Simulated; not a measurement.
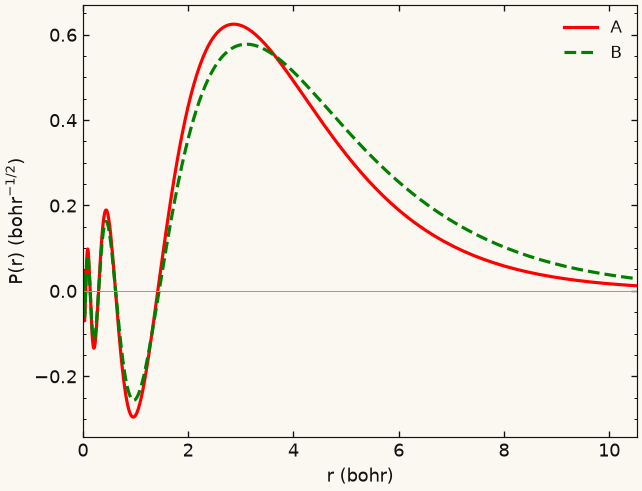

The neutral nobelium atom was computed in two configurations: [Rn] 5f13 7s2 7p1; [Rn] 5f14 7s2. Method: scalar-relativistic Kohn-Sham, PBE, spin-unpolarised, spherical densities, point nucleus; computed with the in-house radial solver.

The plot shows P(r) = r R(r) of the 7s orbital in both runs (large components where relativistic).

Q: Assign A and B.

Answer: A is [Rn] 5f13 7s2 7p1 (⟨r⟩ = 3.37 bohr, eigenvalue −6.47 eV); B is [Rn] 5f14 7s2 (⟨r⟩ = 3.76 bohr, eigenvalue −4.13 eV). The orbital is smaller where the other electrons screen the nucleus less.

Timing: of two timed runs behind this, the shorter took 0.23 s of wall time and the longer 0.24 s, on one thread (processor not recorded).
